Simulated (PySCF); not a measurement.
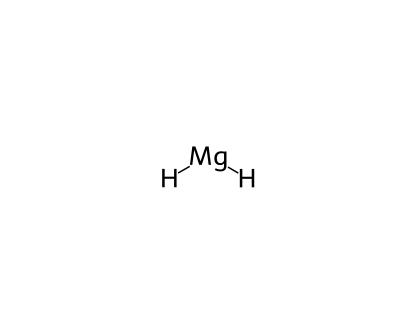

The drawing above gives the connectivity. The geometry was computed by an optimisation with PBE0-D3(BJ)/def2-SVP. No frequency run is at hand to confirm it as a minimum.

Describe the 3D structure.

It has 3 atoms: 1 magnesium and 2 hydrogen (MgH2). SMILES: `[MgH2]`. The point group is D∞h. All atoms lie on one line. Coordination: 1 Mg linear.

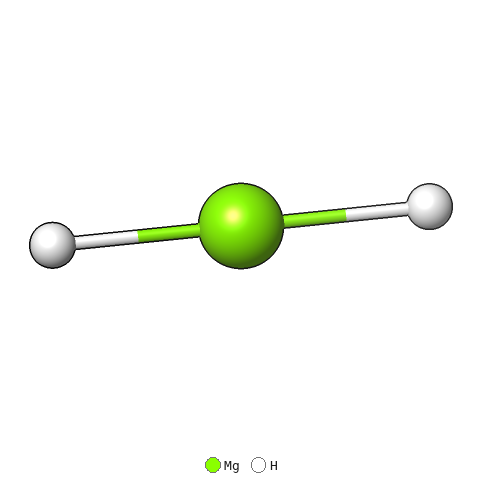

Cost: the PBE0-D3(BJ)/def2-SVP geometry optimisation behind this (3 atoms in its input) took 0.8 s of wall time on one thread (processor not recorded).
